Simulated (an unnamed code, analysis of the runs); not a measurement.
# linear K chain: one bond drawn out, part 4 of 4

Wanted: the passage from contact to tunnelling in a linear K chain.

unnamed code; DFT PBE, plane waves, PAW; relaxation of a chain's period (the session's first sound run).

So far, conductance of the junction (G₀): step 4 (transmission, stretch of the bond -0.2 Å) 0.998; step 8 (stretch of the bond 1.2 Å) 0.879; step 9 (stretch of the bond 1.8 Å) 0.711; step 11 (stretch of the bond 2.5 Å) 0.463; step 12 (stretch of the bond 3.3 Å) 0.214.

### 13. Transmission between the leads, stretch of the bond 4.2 Å

Level of this step: DFT PBE, plane waves, PAW; transmission of a junction in a chain (unnamed code).

The bond is now opened by 4.2 Å, the other bonds kept.

The cell differs from the one that the last finished run ended in (c 54.010 → 54.910 Å).

input.yaml reads:

```yaml
crystal:
  lattice:
    - [12.0, 0.0, 0.0]
    - [0.0, 12.0, 0.0]
    - [0.0, 0.0, 54.9102774438]
  atoms:
    - { symbol: K, position: [0.5, 0.5, 0.0] }
    - { symbol: K, position: [0.5, 0.5, 0.076959299] }
    - { symbol: K, position: [0.5, 0.5, 0.153918598] }
    - { symbol: K, position: [0.5, 0.5, 0.230877897] }
    - { symbol: K, position: [0.5, 0.5, 0.307837196] }
    - { symbol: K, position: [0.5, 0.5, 0.384796494] }
    - { symbol: K, position: [0.5, 0.5, 0.538244207] }
    - { symbol: K, position: [0.5, 0.5, 0.615203506] }
    - { symbol: K, position: [0.5, 0.5, 0.692162804] }
    - { symbol: K, position: [0.5, 0.5, 0.769122103] }
    - { symbol: K, position: [0.5, 0.5, 0.846081402] }
    - { symbol: K, position: [0.5, 0.5, 0.923040701] }
kpoints:
  mp_grid: { grid: [1, 1, 3] }
scf:
  occupations: { method: fermi_dirac, width: 0.05 }
hamiltonian:
  xc: pbe
output:
  transmission:
    e_range: [-2, 2]
    de: 0.035
    kmesh: [1, 1]
    reduced_basis: true
    leads: [[11, 0]]
  dos: { projected: true, e_range: [-4, 3] }
  write_potential: true
  write_density: true
  volumetric_format: npy
```

On the command line:

```bash
$ dft run input.yaml --threads 8 --pin off --max-ram 16384MiB --backend cpu --events-out ev --progress --plain --runs-dir out
```

Numbers of over 12 decimals in the logs are rounded to 6 here.

The program printed:

```text
[...]
Crystal: 12 atoms, lattice volume = 7907.080 Å³
Basis set: ecut = 420 eV, 154503 PW (Γ)
Bands: 66, of which v1, the nominal top of the filled ones, is band 54 counted from 1 (53 counted from 0)
Symmetry: 16 space group operations
[...]
k-points: 2 of 3
[...]
basis      : 1265 plane waves across, 69 finite elements along
  points     : 1, standing for a mesh of 1 x 1
[...]
filled         : 2.5 meV over the level at which it is neutral
    channels       : 1.000000e0 a spin
[...]
junction   : crystal 0 to crystal 0, -2.11 to 48.57 Å
    transmission   : 6.919419e-2 a spin
[...]
conductance    : 3.6433e12 S/m² at 300 K (3.6380e12 on every other energy)
[...]
resistance     : 2.5589e-1 Ω µm² beyond half of each lead's own
[key lines of the parts left out:]
SCF converged after 9 iterations
Free energy (F): -18447.428900 eV
Fermi energy:    -1.917095 eV
```

Run time: 4.4 min. Hardware: 8 threads of Arm Neoverse V2, shared host; peak memory 6.4 GiB; 11 min of CPU time.

The transmission, one spin by energy, zero at the Fermi level:

```
energy (eV)  transmission, one spin
    -2.0000                       0
    -1.7550                       0
    -1.5100                       0
    -1.2650                       0
    -0.9850                       0
    -0.7400                       0
    -0.4950                 0.00719
    -0.2500                  0.0289
    -0.0050                  0.0692
     0.2400                  0.0681
     0.4850                   0.114
     0.7650                   0.223
     1.0100                   0.426
     1.2550                   0.779
     1.3950                    1.13
     1.5000                   0.158
     1.7450                   0.179
```

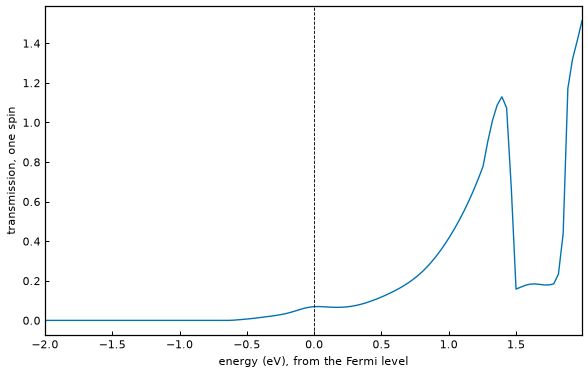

Transmission, one spin against energy.

The conductance is 0.0677 G₀, with 1 channel a spin open in the lead. The conductance is 0.32 times that of the last run that gave one. The lead's Hamiltonian steps by 2.0 meV, which the program lets pass, though it counts in the error estimate.

### 14. Side by side

Times are for 8 threads of Arm Neoverse V2, shared host. The runs compared:

```
no.  stretch of the bond (Å)  conductance at 300 K (G₀)     time  memory (GiB)
  1                     -0.2                     0.9981  2.5 min           5.8
  2                      0.3                     0.9943  2.6 min           5.9
  3                      0.7                     0.9635  2.7 min           6.0
  4                      1.2                     0.8789  2.1 min           6.0
  5                      1.8                     0.7111  3.8 min           6.1
  6                      2.5                     0.4632  4.3 min           6.1
  7                      3.3                     0.2142  4.9 min           6.3
  8                      4.2                    0.06771  4.4 min           6.4
```

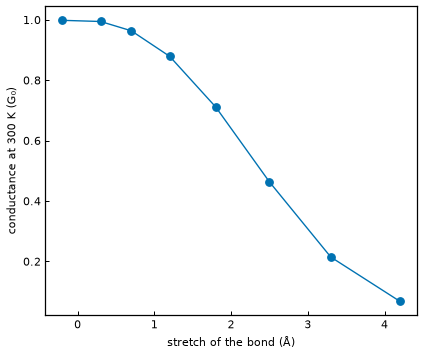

The series as plots.

The runs together. Table of transmission by energy, zero at the Fermi level:

```
energy (eV)   -0.2    0.3    1.2    1.8     3.3      4.2
     -2.000      0      0      0      0       0        0
     -1.510      0      0      0      0       0        0
     -0.985      0      0      0      0       0        0
     -0.495  0.978  0.942  0.436  0.213  0.0286  0.00719
     -0.005  0.998  0.994  0.882  0.716   0.218   0.0692
      0.485  0.999  0.997  0.924  0.797   0.306    0.114
      1.010  1.000  1.000  0.996  0.979   0.725    0.426
      1.395   2.95   2.90   2.17   1.76    1.25     1.13
      1.430   2.95   2.91   2.14   1.69    1.12     1.07
      1.500   1.98   1.95   1.48   1.11   0.381    0.158
```

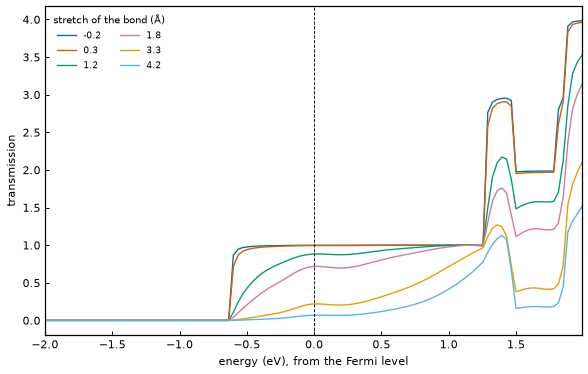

Transmission against energy.

### 15. Fit

This step: exponential fit of the tunnelling conductance (analysis of the runs above).

A straight line through the logarithm tests for exponential decay.

The conductance of the junction by stretch of one bond:

```
stretch of one bond (Å)  conductance of the junction (G₀)
                  1.800                             0.711
                  2.500                             0.463
                  3.300                             0.214
                  4.200                            0.0677
```

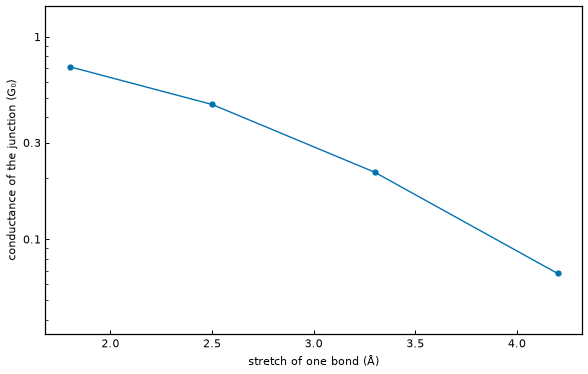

Conductance of the junction against stretch of one bond.

Least-squares line through the logarithm of the conductance of the junction (ln values against stretch of one bond). The fit:

```
  slope  intercept  r.m.s. residual  points
-0.9864      1.574           0.1317       4
```

By hand, from the two widest gaps: β = ln(0.214 / 0.0677) / 0.9 Å = 1.28 per Å. With G ∝ exp(−2κd), κ = 0.640 Å⁻¹, and a flat barrier of ħ²κ²/2m = 3.81 eV·Å² × κ² = 1.56 eV would give it.

### 16. The same system on other settings: scf.lower_state_search = "light"

This step: DFT PBE, plane waves, PAW; transmission of a junction in a chain; changed: scf.lower_state_search = "light" (unnamed code).

The atoms of the transmission run (1.2 Å) are kept and the input is varied, to see whether the result depends on it.

input.yaml, the sections that differ from step 13:

```yaml
crystal:
  lattice:
    - [12.0, 0.0, 0.0]
    - [0.0, 12.0, 0.0]
    - [0.0, 0.0, 51.9102774438]
  atoms:
    - { symbol: K, position: [0.5, 0.5, 0.0] }
    - { symbol: K, position: [0.5, 0.5, 0.081406933] }
    - { symbol: K, position: [0.5, 0.5, 0.162813865] }
    - { symbol: K, position: [0.5, 0.5, 0.244220798] }
    - { symbol: K, position: [0.5, 0.5, 0.32562773] }
    - { symbol: K, position: [0.5, 0.5, 0.407034663] }
    - { symbol: K, position: [0.5, 0.5, 0.511558405] }
    - { symbol: K, position: [0.5, 0.5, 0.592965337] }
    - { symbol: K, position: [0.5, 0.5, 0.67437227] }
    - { symbol: K, position: [0.5, 0.5, 0.755779202] }
    - { symbol: K, position: [0.5, 0.5, 0.837186135] }
    - { symbol: K, position: [0.5, 0.5, 0.918593067] }
scf:
  occupations: { method: fermi_dirac, width: 0.05 }
  lower_state_search: light
# kpoints, hamiltonian, output: as in step 13
```

The program printed:

```text
[...]
Crystal: 12 atoms, lattice volume = 7475.080 Å³
Basis set: ecut = 420 eV, 146085 PW (Γ)
Bands: 66, of which v1, the nominal top of the filled ones, is band 54 counted from 1 (53 counted from 0)
Symmetry: 16 space group operations
[...]
k-points: 2 of 3
[...]
SCF iter   1: F=—  HF=-18447.572938 eV  |F-HF|=—  |Δ(HF+E_count)|=         —  Δρ=2.55e-4  dr2=3.21e-2  ethr=1.77e-3  ⟨swp⟩=15.5  Hψ=634  notcnv=0
[...]
SCF iter   9: F=-18447.593285 eV  HF=-18447.593285 eV  |F-HF|=2.54e-9  |Δ(HF+E_count)|=   8.97e-9  Δρ=1.83e-7  dr2=8.07e-9  ethr=9.26e-11  ⟨swp⟩=3.0  Hψ=275  notcnv=0
SCF 1 converged in 9 iterations: F = -18447.593285 eV  dr2 = 8.07e-9
[...]
transmission: 65 of 390 steps passed
transmission: 130 of 390 steps passed
[...]
transmission: 390 of 390 steps passed
[...]
SCF converged after 9 iterations
Free energy (F): -18447.593285 eV
[...]
Internal energy: -18447.505715 eV  (E = F + TS)
E sigma→0 (E₀):  -18447.549500 eV
Entropy (-TS):   -0.087571 eV (-7.298 meV/atom)
Fermi energy:    -1.922263 eV
[...]
--- Band table (eV) ---
  k-point 0: bands = [... 50 lower, -2.4328, -2.2739, -2.2241, -1.9468, -1.9044, -1.5149, -1.4685, -0.9769, ... 8 higher]
  k-point 1: bands = [... 50 lower, -2.4043, -2.3259, -2.1564, -2.0428, -1.7956, -1.6450, -1.3266, -1.1499, ... 8 higher]
--- Transmission ---
  basis      : 1265 plane waves across, 65 finite elements along
  points     : 1, standing for a mesh of 1 x 1
[...]
filled         : 1.9 meV over the level at which it is neutral
    channels       : 1.000000e0 a spin
[...]
junction   : crystal 0 to crystal 0, -2.11 to 45.57 Å
    transmission   : 8.815916e-1 a spin
[...]
conductance    : 4.7288e13 S/m² at 300 K (4.7279e13 on every other energy)
[...]
resistance     : 2.5621e-3 Ω µm² beyond half of each lead's own
```

Wall time 2.1 min (8 threads); peak memory 6 GiB.

This step gave:

```
energy at zero smearing                                      : -18447.5495 eV
transmission at the energy nearest the Fermi level, one spin : 0.8816
step of the lead's Hamiltonian                               : 1 meV
conductance of the junction                                  : 0.8789 G₀
```

The transmission, one spin by energy, zero at the Fermi level:

```
energy (eV)  transmission, one spin
    -2.0000                       0
    -1.7550                       0
    -1.5100                       0
    -1.2650                       0
    -0.9850                       0
    -0.7400                       0
    -0.4950                   0.436
    -0.2500                   0.757
    -0.0050                   0.882
     0.2400                   0.875
     0.4850                   0.924
     0.7650                   0.970
     1.0100                   0.996
     1.2550                   0.988
     1.3950                    2.17
     1.5000                    1.48
     1.7450                    1.58
```

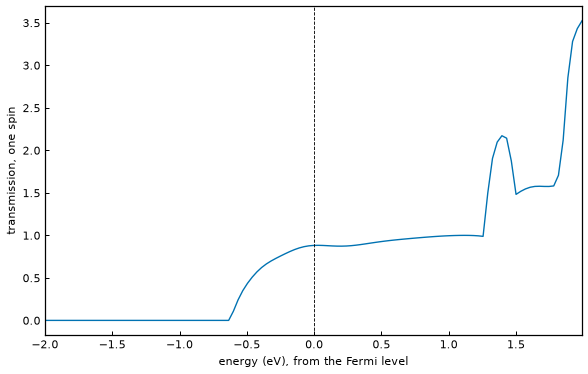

Transmission, one spin, plotted against energy.

It took 2.1 min against 2.1 min for the run it varies, and the conductance is 0.879 G₀ against 0.879 G₀.

The transmission at the energy nearest the Fermi level, one spin, channels at the energy nearest the Fermi level, one spin, step of the lead's Hamiltonian and conductance of the lead as this run defines it stay within 0.2 % plus 0.001 of the run it varies.

### 17. Summary of results

```json
{
 "conductance, bond stretched by -0.2 Å": "0.998 G₀",
 "conductance, bond stretched by 0.3 Å": "0.994 G₀",
 "conductance, bond stretched by 0.7 Å": "0.963 G₀",
 "conductance, bond stretched by 1.2 Å": "0.879 G₀",
 "conductance, bond stretched by 1.8 Å": "0.711 G₀",
 "conductance, bond stretched by 2.5 Å": "0.463 G₀",
 "conductance, bond stretched by 3.3 Å": "0.214 G₀",
 "conductance, bond stretched by 4.2 Å": "0.0677 G₀",
 "mean slope of −ln G over the 4 widest gaps": "0.99 per Å, one decade in 2.33 Å"
}
```

**Reading.** The conductance falls from 0.998 G₀ to 0.0677 G₀ as the bond goes from -0.2 to 4.2 Å of stretch. The fit over the 4 widest gaps begins near contact or bends, so its slope of 0.99 per Å is a mean and no vacuum decay constant. The other bonds were kept at the relaxed length, so the jump to contact of a real chain is absent. Transport is coherent and elastic here: the atoms are frozen, so scattering by vibrations plays no part. The lead's cell of one atom keeps the chain straight and evenly spaced; a zigzag or dimerised form may lie lower.

[Logs are printed without paths, hosts, clocks, repeated set-up lines and the standing remarks that a program may print on its own settings, such as how far it seeks lower states.]

[Hosts, paths, dates, database ids (printed as entryN), source tags and the programs' standing remarks are cut or masked in the printed files.]
